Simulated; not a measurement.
```xyz
13
charge 0, multiplicity 1
B    -0.3506   -0.6051    0.7739
C    -1.1196    0.7225    1.1968
H    -0.8346   -1.2094   -0.1745
H     0.0098   -1.3378    1.6613
H     1.4289    0.7076    0.4030
O     1.0805   -0.1145    0.0459
Si    0.9410   -0.3042   -1.6353
H    -2.0757    0.4554    1.6589
H    -1.3557    1.3870    0.3570
H    -0.5781    1.3105    1.9492
H     2.1401    0.3895   -2.1759
H    -0.2839    0.3468   -2.1421
H     0.9980   -1.7484   -1.9181
```

Work out the structure from the coordinates.

The molecule is CH₉BOSi. This geometry has C1 symmetry. Coordination, clear cases only: 1 B tetrahedral; 1 C tetrahedral; 1 Si tetrahedral.

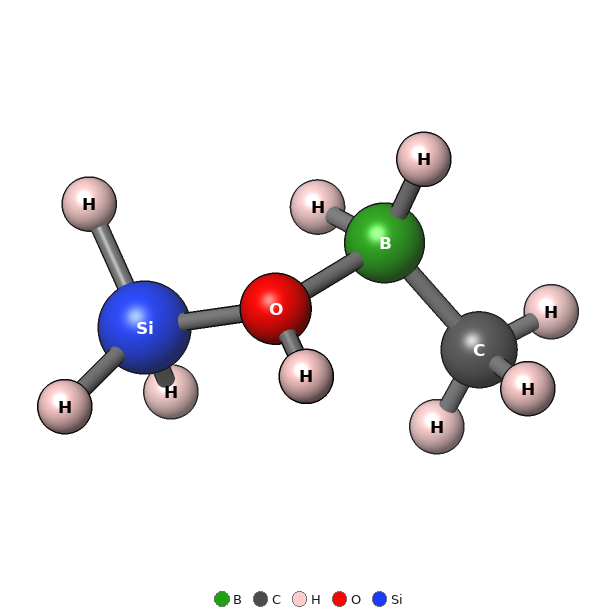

Source: calculation with the program.

Timing: a run of the calculation behind this (13 atoms in its input) took 1.9 s of wall time on 4 threads of Arm Neoverse N1. The host was shared, so the time is rough. The program was a development build.
